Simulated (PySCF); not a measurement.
**C₄H₃AlF₂ (SMILES C=CC#[C][Al]([F])[F]): density, localisation and related maps**

```yaml
atoms:
  - { symbol: C, position_ang: [-2.4084, -0.2227, 0.7191] }
  - { symbol: C, position_ang: [-1.4182, -0.8144, 0.0583] }
  - { symbol: C, position_ang: [-0.0958, -0.3283, 0.0623] }
  - { symbol: C, position_ang: [1.0478, 0.0833, 0.0577] }
  - { symbol: Al, position_ang: [2.8314, 0.7692, 0.0729] }
  - { symbol: F, position_ang: [4.0454, 0.0862, -0.8031] }
  - { symbol: F, position_ang: [3.2457, 2.0873, 0.9670] }
  - { symbol: H, position_ang: [-2.2443, 0.6704, 1.2988] }
  - { symbol: H, position_ang: [-3.4108, -0.6139, 0.6980] }
  - { symbol: H, position_ang: [-1.5838, -1.7124, -0.5247] }
```

Geometry: GFN2-xTB.

The calculation used PySCF, CAM-B3LYP/def2-SVPD, SCF density, gas phase.

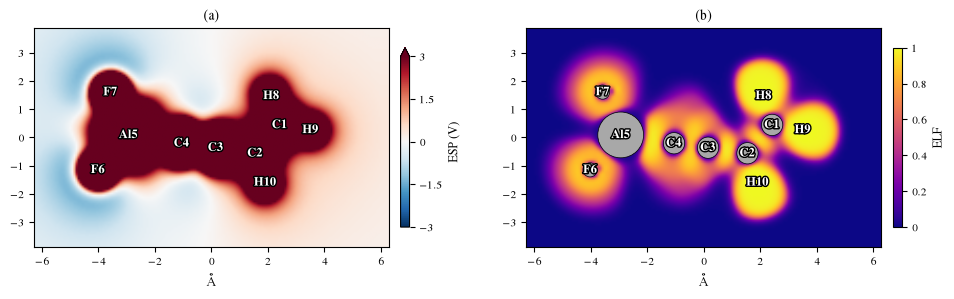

Figure 1. (a) molecular electrostatic potential; (b) electron localisation function on the molecular plane. Grey discs cover the atomic cores in the ELF map.

Question: What do the fields say about this system?

Answer:
- The section cuts through C, Al, F and H sites.
- C–C (1.22 Å): the ELF peaks at about 0.90 between the atoms; a short, multiple covalent bond.
- Al–F (1.65 Å): the ELF peaks at about 0.85 in the valence shell of F, 0.5 Å from its nucleus, and is about 0.30 at the midpoint.
- C–Al (1.91 Å): the ELF peaks at about 0.95 between the atoms (a shared but strongly polarised pair).
- C–H (1.08 Å): the ELF climbs to about 1 towards the hydrogen, as it does in any bond to H: a covalent bond by its length.
- C–C (1.33 Å): the ELF peaks at about 0.95 between the atoms (a short, multiple covalent bond).
- The ELF also peaks beside F6 and F7, away from the bonds: lone-pair regions.
- In this plane, outside the dense part of the molecule, the potential is most negative (−1.3 V) near F6.

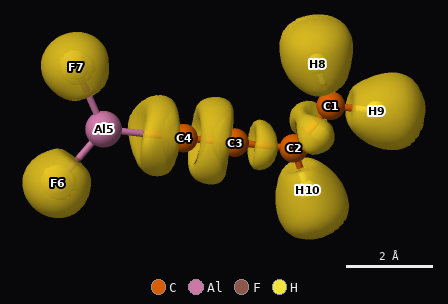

Figure 2. Isosurface of the electron localisation function at 0.75 (yellow), seen at a tilt. Core shells and regions of very low density are left out.

Question: Describe the localisation domains.

Answer: The ELF exceeds this value in three regions between bonded C–C atoms (shared pairs), three regions around hydrogen nuclei, one lobe of the valence shell of C pointing towards Al (polar bonds) and two regions wrapped around F (the valence shell of each).

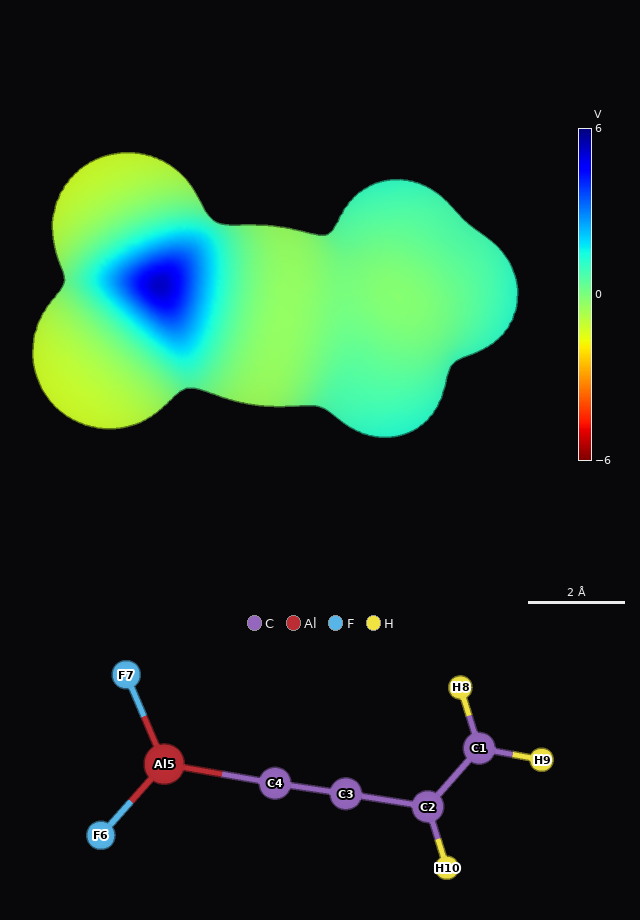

Figure 3. The molecular electrostatic potential painted on the density surface at 0.002 e/bohr³, seen across its widest extent; red is negative and blue positive. The bare structure is drawn below in the same view.

Question: Describe the electrostatic potential map.

Answer: The most negative region (about −1.2 V, or −28 kcal/mol for a unit charge) lies over F6 and F7, the most positive (about +4.9 V, or +113 kcal/mol for a unit charge) over Al5.

Question: How polar is the molecule by this calculation?

Answer: Its dipole moment is 3.42 D.

The TDDFT CAM-B3LYP/def2-SVPD run behind this (10 atoms in its input) took 51 s (wall time) on one thread of Arm Neoverse N1, with a peak memory of 0.74 GiB. The host was shared with other jobs, which can slow a run.
